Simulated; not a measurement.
## Nb2NOS MXene under W2CO2 MXene, AC: dipole of the cell against applied field, fitted and tested on a withheld row

System: Nb2NOS MXene under W2CO2 MXene, AC, 1 S, 2 Nb, 1 N, 3 O, 2 W and 1 C in the cell. Cell as run: a = 3.136, b = 3.136, c = 29.952 Å, angles 90.0, 90.0, 120.0°, 10 atoms. From the study “Stack of Nb2NOS MXene under W2CO2 MXene, shifted by two thirds of the diagonal in a perpendicular field”.

Method: plane-wave DFT, PBE-D3(BJ), built-in PAW; response to a field along the normal, atoms held. The program's warnings: xc potential rough in thin density. There is no gap over 0.03 eV, with or without the field. The first relaxation ran with spin and lost its moment, and the later runs have none; other magnetic states were not tried. Spin-orbit coupling is left out, which matters for the bands of elements this heavy.

Computed values, one withheld:

```
applied field (V/Å)  dipole of the cell (e·Å)
               -0.3                   -0.2128
               -0.1                   -0.0869
                  0                         ?
                0.1                    0.0390
                0.5                    0.2908
```

Q: What dipole of the cell should the row at applied field = 0 V/Å hold? Fit a suitable law to the other rows.

**Law.** In a weak field the induced dipole is proportional to the field, so the points should lie on a straight line whose intercept is the permanent dipole. In symbols, p = c0 + c1 F, with dipole of the cell in e·Å.

**Fit.** Least squares on 4 rows: the means are 0.05 for F and 0.007525 for the value; the sums about the means are Sxx = 0.35 and Sxy = 0.220325. So c1 = Sxy/Sxx = 0.6295 and c0 = 0.007525 − c1 × 0.05 = -0.02395.

```csv
applied field (V/Å),computed,fit,computed − fit
-0.3,-0.2128,-0.21280,0.00000
-0.1,-0.0869,-0.08690,0.00000
0.1,0.0390,0.03900,0.00000
0.5,0.2908,0.29080,0.00000
```

The slope, 0.629 e Å²/V, is the response of the cell; times 14.40 eV Å it is a polarisability volume α of 9.06 Å³. Over the cell's area of 8.517 Å², 4πα/A = 13.4 Å, which in a slab model is d (1 − 1/ε).

**Prediction.** At applied field = 0 V/Å the law predicts -0.02395 e·Å. The computed value is -0.0239 e·Å, within one unit of its last digit of the prediction. The row lies between fitted rows, so this is an interpolation. The miss is of the size of the rounding of the printed values.

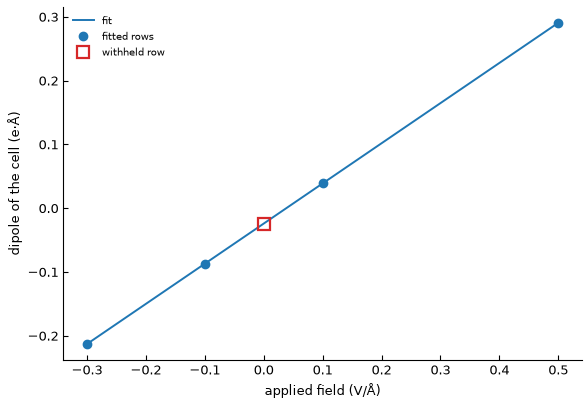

The rows, the fitted law and the withheld row.

Wall times in the study that this comes from, which may hold more runs than are used here (PBE-D3(BJ), Nb2W2CSNO3, 10 atoms, k-mesh 18×18×1, cutoff 420 eV), all on 4 threads of Arm Neoverse V1, shared host:

| run | runs | wall time |
| --- | --- | --- |
| SCF, bands and DOS | 2 | 55 to 58 s each |
| SCF and bands | 3 | 35 to 38 s each |

[Logs are printed without paths, hosts, clocks, repeated set-up lines and the standing remarks that a program may print on its own settings, such as how far it seeks lower states.]

[Hosts, paths, dates, database ids (printed as entryN), source tags and the programs' standing remarks are cut or masked in the printed files.]

[Maps of the electrostatic potential energy from the program leave out the sawtooth potential of an applied field or a dipole correction, so their vacuum need not be flat; planar profiles and work functions include it.]
